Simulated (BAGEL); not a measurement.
# C2HAlCl2 (AlCl2(CCH)) at B3LYP/6-31G(d) (density fitting with qzvpp-jkfit, spherical functions)

What is the energy change on altering one bond length of C2HAlCl2 (AlCl2(CCH)) at B3LYP/6-31G* (density fitting with qzvpp-jkfit, spherical functions)? 

The calculation is run with BAGEL 1.2.2.

1 further run of the same task is left out (set aside as unsound or not needed).

## Step 1: The system as given

C2HAlCl2: 6 atoms, total charge 0, spin state singlet. As SMILES, `C#[C][Al]([Cl])[Cl]`. Geometry: a GFN2-xTB relaxation, a rough one for these elements and not checked as a minimum.

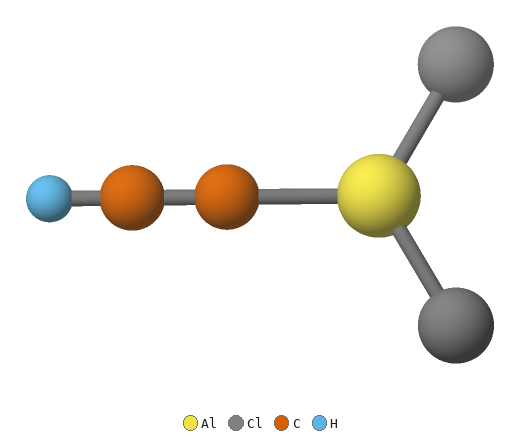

Viewed from a chosen angle; aluminium yellow, chlorine grey, carbon orange, hydrogen blue.

## Step 2: A single-point energy at B3LYP/6-31G(d) (density fitting with qzvpp-jkfit, spherical functions)

The input, input.json:

```json
{ "bagel" : [

{
  "title" : "molecule",
  "basis" : "6-31gs.json",
  "df_basis" : "qzvpp-jkfit",
  "angstrom" : true,
  "geometry" : [
    { "atom" : "Al", "xyz" : [    0.607070,    1.058280,    0.009680 ] },
    { "atom" : "Cl", "xyz" : [    2.632720,    1.030540,    0.052430 ] },
    { "atom" : "Cl", "xyz" : [   -0.444300,    2.791600,   -0.020450 ] },
    { "atom" : "C", "xyz" : [   -0.356700,   -0.622610,   -0.003850 ] },
    { "atom" : "C", "xyz" : [   -0.957480,   -1.671150,   -0.013890 ] },
    { "atom" : "H", "xyz" : [   -1.481300,   -2.586660,   -0.023920 ] }
  ]
},
{ "title" : "ks", "xc_func" : "b3lyp" },
{ "title" : "print", "file" : "orbitals.molden", "orbitals" : true }

]}
```

The basis set 6-31G* is read from a file made from the Basis Set Exchange's data (not shown).

Launch:

```console
$ BAGEL_NUM_THREADS=1 BAGEL input.json > input.out
```

What it wrote:

```text
* using 1 threads per process

  ===============================================================
  ===============================================================

  *** Geometry ***

  { "atom" : "Al", "xyz" : [      1.147196,      1.999859,      0.018293 ] },
  { "atom" : "Cl", "xyz" : [      4.975120,      1.947438,      0.099078 ] },
  { "atom" : "Cl", "xyz" : [     -0.839605,      5.275359,     -0.038645 ] },
  { "atom" : "C", "xyz" : [     -0.674065,     -1.176562,     -0.007275 ] },
  { "atom" : "C", "xyz" : [     -1.809375,     -3.158016,     -0.026248 ] },
  { "atom" : "H", "xyz" : [     -2.799251,     -4.888079,     -0.045202 ] },

  Number of auxiliary basis functions:      552

  Since a DF basis is specified, we compute 2- and 3-index integrals:
    o Being stored without compression. Storage requirement is 0.031 GB

  Number of basis functions:       84
  Number of electrons      :       60

    * METHOD: MOLECULE                             0.29

  *** Kohn-Sham DFT ***

    * Removing 10260 points whose weight is below 1.00e-10
    * Grid points: 79176

  === Nuclear Repulsion ===
   273.6737246032

       - DIIS with orbital gradients will be used.

  === KS iteration (b3lyp / 6-31gs.json) ===
      0      -1199.25181655          0.09812752           0.36
      1      -1042.37415632          0.17302318           0.34
      2      -1119.66388299          0.09993127           0.35
      3      -1170.85085789          0.10720945           0.34
      4      -1235.38993380          0.05670358           0.35
      5      -1232.25790973          0.07516401           0.35
      6      -1231.23407362          0.07530907           0.35
      7      -1232.05998543          0.06938520           0.35
      8      -1234.38725731          0.06457302           0.34
      9      -1239.65933565          0.00860757           0.35
     10      -1239.63224975          0.00919280           0.35
     11      -1239.70583202          0.00358298           0.35
     12      -1239.70826672          0.00285320           0.35
     13      -1239.71216066          0.00092012           0.35
     14      -1239.71285236          0.00054189           0.35
     15      -1239.71310558          0.00006963           0.35
     16      -1239.71310732          0.00003037           0.35
     17      -1239.71310798          0.00001284           0.35
     18      -1239.71310803          0.00001541           0.35
     19      -1239.71310814          0.00000291           0.35
     20      -1239.71310814          0.00000160           0.35
     21      -1239.71310814          0.00000045           0.35
     22      -1239.71310814          0.00000011           0.35
     23      -1239.71310814          0.00000007           0.35
     24      -1239.71310814          0.00000005           0.35
     25      -1239.71310814          0.00000002           0.35
     26      -1239.71310814          0.00000001           0.35
    * SCF iteration converged.

    * Permanent dipole moment:
           (    0.301960,     0.534717,     0.004859) a.u.

    * METHOD: KS                                   9.72

    * METHOD: PRINT                                0.01

  ===============================================================
```

Run time: 10 s. Hardware: 1 thread of Arm Neoverse V2, shared host; peak memory 0.36 GiB.

## Step 3: The distorted shape, same level

The input, input.json:

```json
{ "bagel" : [

{
  "title" : "molecule",
  "basis" : "6-31gs.json",
  "df_basis" : "qzvpp-jkfit",
  "angstrom" : true,
  "geometry" : [
    { "atom" : "Al", "xyz" : [    0.697199,    1.215582,    0.011186 ] },
    { "atom" : "Cl", "xyz" : [    2.722849,    1.187842,    0.053936 ] },
    { "atom" : "Cl", "xyz" : [   -0.354171,    2.948902,   -0.018944 ] },
    { "atom" : "C", "xyz" : [   -0.266571,   -0.465308,   -0.002344 ] },
    { "atom" : "C", "xyz" : [   -0.957480,   -1.671150,   -0.013890 ] },
    { "atom" : "H", "xyz" : [   -1.481300,   -2.586660,   -0.023920 ] }
  ]
},
{
  "title" : "ks",
  "xc_func" : "b3lyp"
},
{
  "title" : "print",
  "file" : "orbitals.molden",
  "orbitals" : true
}

]}
```

The basis set 6-31G* is read from a file made from the Basis Set Exchange's data (not shown).

Launch:

```console
$ BAGEL_NUM_THREADS=1 BAGEL input.json > input.out
```

What it wrote:

```text
* using 1 threads per process

  ===============================================================
  ===============================================================

  *** Geometry ***

  { "atom" : "Al", "xyz" : [      1.317515,      2.297117,      0.021138 ] },
  { "atom" : "Cl", "xyz" : [      5.145439,      2.244696,      0.101924 ] },
  { "atom" : "Cl", "xyz" : [     -0.669286,      5.572617,     -0.035799 ] },
  { "atom" : "C", "xyz" : [     -0.503746,     -0.879305,     -0.004430 ] },
  { "atom" : "C", "xyz" : [     -1.809375,     -3.158016,     -0.026248 ] },
  { "atom" : "H", "xyz" : [     -2.799251,     -4.888079,     -0.045202 ] },

  Number of auxiliary basis functions:      552

  Since a DF basis is specified, we compute 2- and 3-index integrals:
    o Being stored without compression. Storage requirement is 0.031 GB

  Number of basis functions:       84
  Number of electrons      :       60

    * METHOD: MOLECULE                             0.29

  *** Kohn-Sham DFT ***

    * Removing 10038 points whose weight is below 1.00e-10
    * Grid points: 79398

  === Nuclear Repulsion ===
   269.7690962655

       - DIIS with orbital gradients will be used.

  === KS iteration (b3lyp / 6-31gs.json) ===
      0      -1199.87858462          0.09973390           0.37
      1      -1043.46230408          0.17881264           0.35
      2      -1121.91368696          0.10128558           0.35
      3      -1171.78128033          0.10173384           0.35
      4      -1231.27899434          0.08854293           0.35
      5      -1239.41243255          0.01957537           0.35
      6      -1239.26762812          0.02105367           0.35
      7      -1239.57167451          0.01110743           0.35
      8      -1239.52688624          0.01744848           0.35
      9      -1239.67028040          0.00183075           0.35
     10      -1239.67240713          0.00054818           0.35
     11      -1239.67258129          0.00011053           0.35
     12      -1239.67258816          0.00003320           0.35
     13      -1239.67258888          0.00000780           0.35
     14      -1239.67258890          0.00000632           0.35
     15      -1239.67258892          0.00000445           0.35
     16      -1239.67258893          0.00000050           0.35
     17      -1239.67258893          0.00000011           0.35
     18      -1239.67258893          0.00000004           0.35
     19      -1239.67258893          0.00000001           0.35
     20      -1239.67258893          0.00000001           0.34
    * SCF iteration converged.

    * Permanent dipole moment:
           (    0.315564,     0.558358,     0.005106) a.u.

    * METHOD: KS                                   7.67

    * METHOD: PRINT                                0.01

  ===============================================================
```

It took 8.4 s on 1 thread of Arm Neoverse V2, shared host; peak memory 0.36 GiB.

## Step 4: What came out

At B3LYP/6-31G* (density fitting with qzvpp-jkfit, spherical functions):

| quantity | value |
| --- | --- |
| first shape: total energy | -1239.71311 Eh |
| first shape: dipole moment | 1.56 D |
| first shape: HOMO energy | -7.97 eV |
| first shape: LUMO energy | -1.63 eV |
| first shape: HOMO–LUMO gap | 6.34 eV |
| distorted shape: total energy | -1239.67259 Eh |
| distorted shape: dipole moment | 1.63 D |
| distorted shape: HOMO energy | -7.39 eV |
| distorted shape: LUMO energy | -1.99 eV |
| distorted shape: HOMO–LUMO gap | 5.39 eV |
| energy change with the C4–C5 bond stretched from 1.209 to 1.390 Å | 1.103 eV |

With the C4–C5 bond stretched from 1.209 to 1.390 Å the energy rises by 1.10 eV (25 kcal/mol). The first shape isn't relaxed at this level, so the change isn't measured from a minimum.
